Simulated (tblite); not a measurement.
**Run report: C$_{7}$H$_{18}$SeSi, geometry relaxation**

- system: C$_{7}$H$_{18}$SeSi (Me3Si(SeBu)), SMILES CCCC[Se][Si](C)(C)C
- method: GFN2-xTB geometry optimisation, gas phase (tblite 0.8.0)

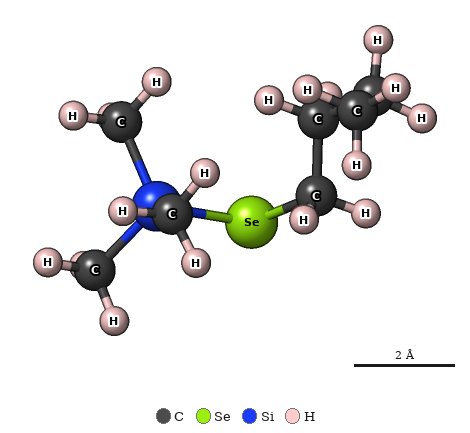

**Figure 1.** The structure as given in the input (ball-and-stick view, seen at a tilt).

Input file:
```
{"job": {"xc": "GFN2-xTB", "basis": "xTB", "kind": "relax"}, "charge": 0, "multiplicity": 1}
C      3.093500    -1.029500    -0.513300
C      3.081600     0.277400     0.282700
C      1.678700     0.783100     0.590200
C      0.976400     1.351700    -0.668700
Se    -0.745000     2.150300    -0.197700
Si    -1.916100     0.188200     0.047500
C     -1.952800    -0.286900     1.851500
C     -3.658700     0.492600    -0.510000
C     -1.202900    -1.226300    -0.953100
H      2.682100    -0.858400    -1.529500
H      4.122100    -1.405700    -0.607100
H      2.469900    -1.803300     0.001100
H      3.593700     0.083000     1.270300
H      3.675500     1.046700    -0.252400
H      1.060500    -0.021500     1.030300
H      1.739900     1.599600     1.355000
H      0.832400     0.563700    -1.425000
H      1.608000     2.136200    -1.105000
H     -2.587100    -1.189100     1.986900
H     -0.923900    -0.508000     2.221800
H     -2.384300     0.551500     2.451400
H     -4.112500     1.309700     0.087200
H     -4.254400    -0.430200    -0.365100
H     -3.670400     0.765600    -1.587200
H     -1.128600    -0.914900    -2.014800
H     -1.892300    -2.101100    -0.866800
H     -0.205100    -1.498000    -0.567700
```

The first line tells a small driver script what to run in tblite; the rest is the geometry in Å.

Machine: 1 CPU thread, shared host.

Command:
```bash
OMP_NUM_THREADS=1 python <driver script> task.json out
```

The program's output:
```
step      E/eV     max force
  0    -791.01651    1.360
  1    -791.19594    0.532
  2    -791.25130    0.307
  3    -791.27176    0.306
  4    -791.29310    0.229
  5    -791.30380    0.197
  6    -791.31774    0.297
  7    -791.32562    0.229
  8    -791.32968    0.174
  9    -791.33181    0.157
 10    -791.33369    0.098
 11    -791.33514    0.118
 12    -791.33629    0.114
 13    -791.33742    0.081
 14    -791.33879    0.078
 15    -791.34029    0.095
 16    -791.34185    0.120
 17    -791.34349    0.134
 18    -791.34510    0.100
 19    -791.34628    0.058
 20    -791.34687    0.055
 21    -791.34713    0.043
 22    -791.34729    0.031
 23    -791.34729    0.031
 24    -791.34737    0.025
 25    -791.34749    0.020
 26    -791.34755    0.023
 27    -791.34766    0.028
 28    -791.34774    0.024
 29    -791.34784    0.022
 30    -791.34791    0.018
 31    -791.34799    0.019
 32    -791.34806    0.020
 33    -791.34815    0.022
 34    -791.34824    0.022
 35    -791.34832    0.021
 36    -791.34843    0.026
 37    -791.34854    0.028
 38    -791.34864    0.026
 39    -791.34873    0.021
 40    -791.34880    0.017
 41    -791.34886    0.016
 42    -791.34890    0.012
 43    -791.34893    0.010
 44    -791.34895    0.013
 45    -791.34898    0.014
 46    -791.34902    0.010
 47    -791.34905    0.012
 48    -791.34908    0.012
 49    -791.34912    0.016
 50    -791.34917    0.017
 51    -791.34923    0.013
 52    -791.34927    0.010
 53    -791.34930    0.009
 54    -791.34932    0.009
 55    -791.34934    0.009
 56    -791.34937    0.010
 57    -791.34938    0.009
 58    -791.34940    0.008
 59    -791.34941    0.007
 60    -791.34942    0.009
 61    -791.34944    0.013
 62    -791.34946    0.012
 63    -791.34948    0.011
 64    -791.34951    0.012
 65    -791.34954    0.014
 66    -791.34959    0.024
 67    -791.34966    0.031
 68    -791.34974    0.028
 69    -791.34982    0.017
 70    -791.34987    0.016
 71    -791.34991    0.014
 72    -791.34994    0.016
 73    -791.34997    0.011
 74    -791.34999    0.009
 75    -791.35000    0.007
 76    -791.35001    0.010
 77    -791.35003    0.012
 78    -791.35005    0.010
 79    -791.35007    0.009
 80    -791.35009    0.013
 81    -791.35012    0.018
 82    -791.35017    0.019
 83    -791.35022    0.022
 84    -791.35028    0.018
 85    -791.35033    0.017
 86    -791.35038    0.017
 87    -791.35041    0.015
 88    -791.35044    0.016
 89    -791.35046    0.010
 90    -791.35048    0.008
 91    -791.35049    0.007
 92    -791.35050    0.006
 93    -791.35051    0.005
 94    -791.35051    0.006
 95    -791.35052    0.007
 96    -791.35052    0.005
 97    -791.35053    0.005
 98    -791.35053    0.005
 99    -791.35054    0.007
100    -791.35054    0.007
101    -791.35055    0.008
102    -791.35056    0.009
103    -791.35057    0.008
104    -791.35058    0.011
105    -791.35059    0.010
106    -791.35060    0.008
107    -791.35061    0.007
108    -791.35062    0.008
109    -791.35063    0.006
110    -791.35063    0.004
```

Trajectory as extended XYZ (Å, eV, eV/Å), 4 of the 12 frames kept, from step=0 to step=110:
```
27
Properties=species:S:1:pos:R:3:forces:R:3 step=0 energy=-791.01651
C     3.0935   -1.0295   -0.5133   -0.4040  -0.2250  -0.1560
C     3.0816    0.2774    0.2827    0.7110  -0.2720   0.7480
C     1.6787    0.7831    0.5902   -0.4200   0.6570   0.0030
C     0.9764    1.3517   -0.6687    0.7750  -0.4900   0.3910
Se   -0.7450    2.1503   -0.1977    0.0230   0.2030  -0.2350
Si   -1.9161    0.1882    0.0475    0.4030   0.3300   0.0440
C    -1.9528   -0.2869    1.8515    0.0360  -0.2400   1.3310
C    -3.6587    0.4926   -0.5100   -1.2380   0.2600  -0.4980
C    -1.2029   -1.2263   -0.9531    0.1600  -0.6770  -0.5180
H     2.6821   -0.8584   -1.5295    0.2720  -0.2240   0.6030
H     4.1221   -1.4057   -0.6071   -0.4340   0.0880  -0.0010
H     2.4699   -1.8033    0.0011    0.5480   0.6030  -0.4530
H     3.5937    0.0830    1.2703   -0.3600   0.2160  -0.8630
H     3.6755    1.0467   -0.2524   -0.3730  -0.3490   0.2810
H     1.0605   -0.0215    1.0303    0.3080   0.2830  -0.2290
H     1.7399    1.5996    1.3550   -0.0520  -0.5420  -0.5710
H     0.8324    0.5637   -1.4250   -0.0950   0.3490   0.2740
H     1.6080    2.1362   -1.1050   -0.2370  -0.0480   0.0870
H    -2.5871   -1.1891    1.9869    0.5090   0.6570   0.1250
H    -0.9239   -0.5080    2.2218   -0.9390   0.1500  -0.0410
H    -2.3843    0.5515    2.4514    0.4340  -0.8300  -0.3230
H    -4.1125    1.3097    0.0872    0.1410  -0.5360  -0.5730
H    -4.2544   -0.4302   -0.3651    0.2120   0.7070  -0.1770
H    -3.6704    0.7656   -1.5872   -0.2650  -0.1210   0.7970
H    -1.1286   -0.9149   -2.0148    0.0580  -0.5100   0.6220
H    -1.8923   -2.1011   -0.8668    0.7820   0.6510  -0.2320
H    -0.2051   -1.4980   -0.5677   -0.5570  -0.0890  -0.4350
27
Properties=species:S:1:pos:R:3:forces:R:3 step=40 energy=-791.34880
C     3.0919   -1.0210   -0.5123   -0.0020  -0.0010  -0.0030
C     3.0995    0.2653    0.3053    0.0020   0.0050   0.0060
C     1.6969    0.8082    0.5856   -0.0060   0.0060   0.0000
C     1.0322    1.3707   -0.6564   -0.0050   0.0080  -0.0060
Se   -0.7618    2.1129   -0.2870    0.0130  -0.0050  -0.0100
Si   -1.9511    0.1369    0.0554    0.0030   0.0020   0.0010
C    -1.9507   -0.3028    1.9144    0.0000  -0.0040   0.0080
C    -3.7222    0.5200   -0.5284   -0.0070   0.0020  -0.0020
C    -1.1970   -1.2798   -0.9802    0.0010  -0.0060  -0.0030
H     2.6739   -0.8566   -1.5021   -0.0080   0.0050  -0.0070
H     4.1058   -1.3949   -0.6340    0.0020  -0.0060   0.0030
H     2.5037   -1.7871   -0.0107    0.0010  -0.0100   0.0000
H     3.5896    0.0707    1.2618    0.0100  -0.0040   0.0090
H     3.6850    1.0248   -0.2170   -0.0050   0.0130  -0.0020
H     1.0783    0.0110    1.0047    0.0020  -0.0080  -0.0060
H     1.7630    1.6016    1.3337   -0.0020   0.0050   0.0050
H     0.9042    0.6206   -1.4349    0.0040  -0.0050   0.0040
H     1.6070    2.2054   -1.0603    0.0050   0.0060  -0.0010
H    -2.5674   -1.1746    2.1075   -0.0070  -0.0090   0.0000
H    -0.9527   -0.5142    2.2864    0.0080  -0.0030   0.0010
H    -2.3479    0.5224    2.4979    0.0020   0.0050   0.0050
H    -4.1368    1.3503    0.0348   -0.0010   0.0110  -0.0010
H    -4.3740   -0.3365   -0.3930   -0.0040  -0.0070   0.0050
H    -3.7397    0.7946   -1.5783   -0.0010   0.0020  -0.0080
H    -1.1061   -0.9971   -2.0248   -0.0020   0.0040  -0.0050
H    -1.8310   -2.1588   -0.9319   -0.0070  -0.0060   0.0030
H    -0.2124   -1.5656   -0.6242    0.0050   0.0000   0.0040
27
Properties=species:S:1:pos:R:3:forces:R:3 step=70 energy=-791.34987
C     3.1032   -1.0084   -0.5108    0.0020  -0.0050   0.0050
C     3.0983    0.2723    0.3169    0.0010  -0.0010  -0.0080
C     1.6888    0.8040    0.5862    0.0050  -0.0040   0.0010
C     1.0382    1.3752   -0.6598    0.0040  -0.0030   0.0000
Se   -0.7621    2.1077   -0.3105   -0.0070  -0.0070   0.0040
Si   -1.9529    0.1345    0.0513    0.0030   0.0040  -0.0040
C    -1.9395   -0.3134    1.9088   -0.0030  -0.0010  -0.0010
C    -3.7233    0.5323   -0.5268    0.0020   0.0000   0.0010
C    -1.2163   -1.2951   -0.9791    0.0040  -0.0010  -0.0040
H     2.6792   -0.8427   -1.4982    0.0050   0.0070   0.0090
H     4.1201   -1.3723   -0.6379    0.0060   0.0090  -0.0010
H     2.5263   -1.7852   -0.0124   -0.0100  -0.0020   0.0000
H     3.5848    0.0739    1.2752   -0.0150  -0.0010  -0.0050
H     3.6820    1.0404   -0.1954   -0.0020   0.0040  -0.0050
H     1.0699   -0.0023    0.9870    0.0000  -0.0050  -0.0040
H     1.7384    1.5892    1.3443    0.0040   0.0030  -0.0010
H     0.9246    0.6311   -1.4464    0.0000  -0.0100   0.0040
H     1.6148    2.2157   -1.0492    0.0050   0.0020   0.0030
H    -2.5814   -1.1669    2.1021   -0.0060  -0.0050   0.0080
H    -0.9437   -0.5618    2.2634    0.0020   0.0030   0.0020
H    -2.3014    0.5184    2.5056    0.0020   0.0050   0.0020
H    -4.1058    1.4048   -0.0059    0.0000   0.0050  -0.0040
H    -4.3966   -0.2965   -0.3349    0.0010  -0.0040   0.0050
H    -3.7480    0.7477   -1.5905   -0.0050   0.0040   0.0000
H    -1.1326   -1.0239   -2.0271   -0.0020   0.0050  -0.0080
H    -1.8550   -2.1699   -0.9150   -0.0020  -0.0040  -0.0030
H    -0.2301   -1.5826   -0.6289    0.0080   0.0000   0.0020
27
Properties=species:S:1:pos:R:3:forces:R:3 step=110 energy=-791.35063
C     3.1302   -0.9937   -0.5089    0.0020   0.0000  -0.0010
C     3.0996    0.2780    0.3316    0.0000   0.0000   0.0000
C     1.6814    0.7916    0.5881    0.0000  -0.0010  -0.0010
C     1.0374    1.3577   -0.6632   -0.0030   0.0000  -0.0010
Se   -0.7625    2.0971   -0.3254    0.0010  -0.0010   0.0020
Si   -1.9577    0.1296    0.0451    0.0000  -0.0030   0.0010
C    -1.9368   -0.3135    1.9043    0.0010   0.0010  -0.0010
C    -3.7324    0.5367   -0.5132    0.0030  -0.0010   0.0010
C    -1.2302   -1.2961   -0.9977   -0.0010   0.0010   0.0000
H     2.7256   -0.8186   -1.5025   -0.0020   0.0010   0.0000
H     4.1527   -1.3472   -0.6198    0.0030  -0.0010   0.0020
H     2.5485   -1.7801   -0.0314   -0.0010   0.0000  -0.0010
H     3.5738    0.0747    1.2945   -0.0010   0.0010   0.0020
H     3.6814    1.0575   -0.1654    0.0000   0.0020   0.0020
H     1.0682   -0.0232    0.9802   -0.0010  -0.0010   0.0010
H     1.7149    1.5756    1.3484    0.0020   0.0000   0.0000
H     0.9248    0.6083   -1.4449    0.0010   0.0000  -0.0030
H     1.6184    2.1945   -1.0544    0.0000  -0.0010  -0.0010
H    -2.6155   -1.1345    2.1130    0.0010  -0.0010   0.0000
H    -0.9485   -0.6068    2.2456    0.0010   0.0000   0.0010
H    -2.2497    0.5379    2.5016    0.0010   0.0010   0.0010
H    -4.0766    1.4528   -0.0426   -0.0020   0.0000   0.0000
H    -4.4197   -0.2590   -0.2462   -0.0030   0.0010  -0.0020
H    -3.7836    0.6810   -1.5879   -0.0020   0.0020   0.0000
H    -1.1609   -1.0190   -2.0456    0.0000   0.0000  -0.0010
H    -1.8645   -2.1739   -0.9300   -0.0010   0.0000   0.0000
H    -0.2381   -1.5809   -0.6611   -0.0010   0.0000   0.0010
```

Results in brief:

```json
{"quantity": "outcome", "value": "converged"}
{"quantity": "total energy", "value": "−791.3506 eV"}
{"quantity": "wall time", "value": "1.3 s"}
{"quantity": "peak memory", "value": "0.2 GiB"}
```

Hardware: one thread of Arm Neoverse V1. The machine was shared with other jobs.
